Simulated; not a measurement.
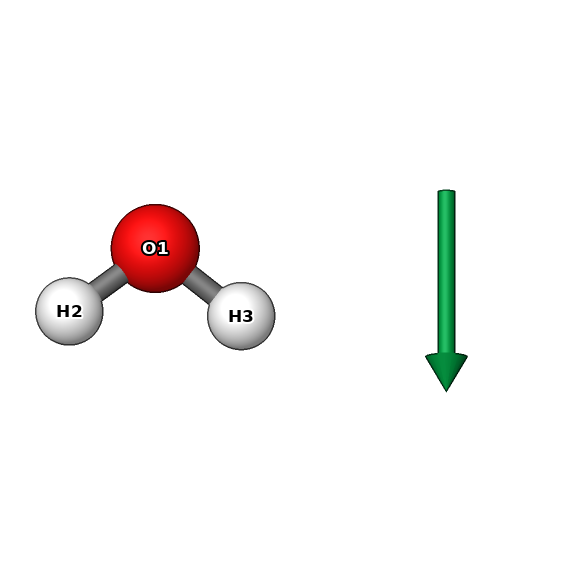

The arrow beside the molecule shows the direction of the dipole moment, from the negative to the positive end (its length means nothing). Computed geometry: PBE0-D4/def2-TZVP optimisation. No frequency run is at hand to confirm it as a minimum. Level of theory: RKS PBE0-D4/def2-TZVP.

> How large is the dipole moment?

2.07 D; it points from the side of O1 to the side of H2, H3 (the outermost atoms at the two ends).

The PBE0-D4/def2-TZVP relaxation behind this (3 atoms in its input) took 1 s (wall time) on 2 threads of Arm Neoverse V1. The host was shared, so the time is rough. The program was a development build.
